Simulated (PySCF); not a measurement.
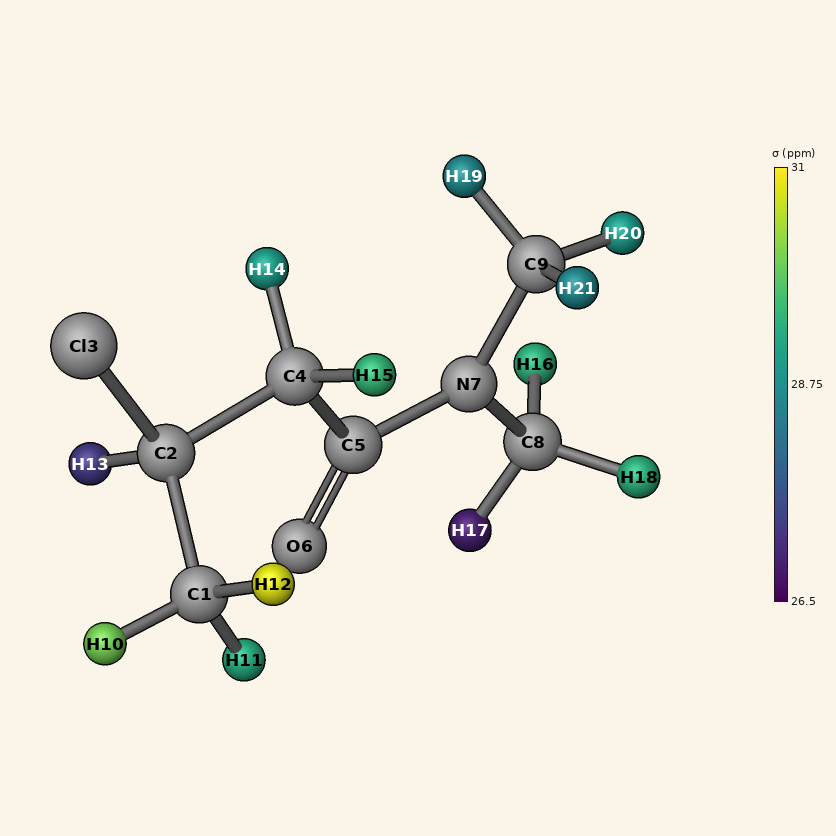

Atoms are coloured by their isotropic NMR shieldings (H only, the others grey). The computed structure is the end point of a GFN2-xTB optimisation. No frequency run is at hand to confirm it as a minimum. Properties computed with GIAO PBE0/pcSseg-1 NMR shielding, non-relativistic, gas phase (PySCF 2.14.0).

Q: Which H atom is the most shielded (lowest chemical shift)?

A: H12 (30.78 ppm).

Q: Which H atom is the least shielded (highest chemical shift)?

A: H17 (26.89 ppm).

Q: How wide is the range of H shifts?

A: 3.89 ppm.

List the isotropic NMR shieldings of the H atoms.

| atom | σ (ppm) |
| --- | --- |
| H10 | 30.06 |
| H11 | 29.31 |
| H12 | 30.78 |
| H13 | 27.30 |
| H14 | 29.02 |
| H15 | 29.51 |
| H16 | 29.42 |
| H17 | 26.89 |
| H18 | 29.40 |
| H19 | 28.62 |
| H20 | 28.97 |
| H21 | 28.62 |

The PBE0/pcSseg-1 NMR shielding run behind this (21 atoms in its input) took 43 s on one thread of Arm Neoverse V2, with a peak memory of 0.9 GiB. The host was shared with other jobs.
